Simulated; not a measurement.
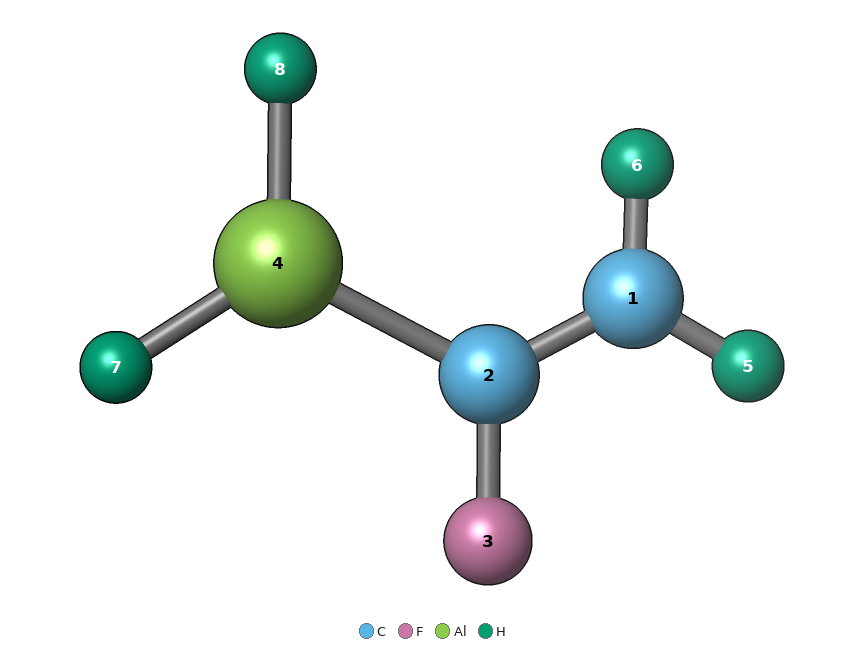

Numbered structure. Computed geometry: PBE-D4/def2-SVP optimisation. No frequency run is at hand to confirm it as a minimum.

Give these bond angles: C2–C1–H5, C2–C1–H6, H5–C1–H6, C1–C2–F3, C1–C2–Al4, F3–C2–Al4, C2–Al4–H7, C2–Al4–H8, H7–Al4–H8.

```
    angle  degrees
 C2–C1–H5    122.0
 C2–C1–H6    119.7
 H5–C1–H6    118.3
 C1–C2–F3    118.3
C1–C2–Al4    124.6
F3–C2–Al4    117.1
C2–Al4–H7    120.0
C2–Al4–H8    116.8
H7–Al4–H8    123.2
```

The calculation behind this (8 atoms in its input) took 8 s of wall time on 2 threads of Arm Neoverse V1. The host was shared, and the program was a development build.
